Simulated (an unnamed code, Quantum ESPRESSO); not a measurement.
# puckered SnTe, 1 layer against a metal electrode: the electrode's level over the Fermi level at a withheld member of a series

How the rows were computed: Quantum ESPRESSO 7.5, PBE, GBRV ultrasoft. The slab is relaxed neutral under PBE-D3(BJ), then held. ESM with bc3: vacuum below and a metal electrode about 6 Å above the top atoms. Fermi-Dirac smearing of 0.004 Ry and a dense mesh. Charges are set per cell from the starting area. The series steps the charge of the slab (positive: electrons removed).

| charge of the slab | electrode's level over the Fermi level (eV) |
| --- | --- |
| 1 ×10¹³ e/cm² | 4.801 |
| 2 ×10¹³ e/cm² | 5.735 |
| 3 ×10¹³ e/cm² | 6.705 |
| 4.5 ×10¹³ e/cm² | 8.124 |
| 6 ×10¹³ e/cm² | 9.482 |
| 8 ×10¹³ e/cm² | 11.283 |

To predict: What is the electrode's level over the Fermi level at 7 ×10¹³ e/cm²?

By hand: The rows at 6 ×10¹³ e/cm² and 8 ×10¹³ e/cm² give a slope of (11.283 − (9.482))/(8 − (6)) = 0.9005, so a straight line gives 10.383 eV. A parabola through these and the row at 4.5 ×10¹³ e/cm² gives 10.384 eV.

**The withheld run.** 10.382 eV. The line misses by +0.001 and the parabola by +0.002 eV. Both misses are under 5 % of the step from the nearer row.

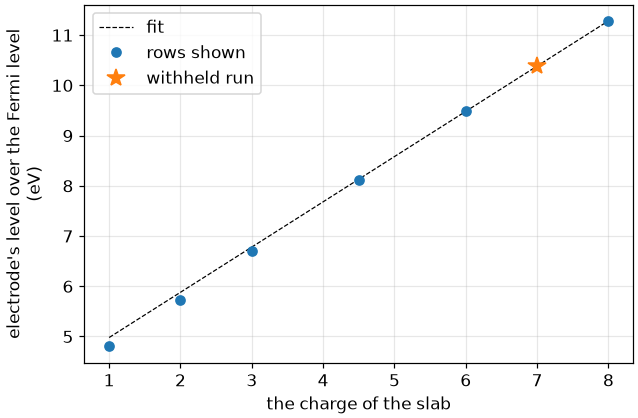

The rows shown, the fit and the withheld run.

Caveats: Vacuum fills the gap; ions don't answer the charge; added electrons can spill towards the electrode at the most negative charges. Charges count on the starting cell, which the relaxation changed by some per cent. Members without a usable value, or on the other side of zero field or charge, are not listed.

Measured cost of this study's runs, whether or not they are used above (Quantum ESPRESSO's pw.x, SCF, PBE, SnTe, 4 atoms, k-mesh 16×16×1, cutoff 40 Ry): 10 runs, 3.4 to 5.6 min each, on 4 MPI ranks of Intel Xeon Platinum 8488C (Sapphire Rapids), shared host.
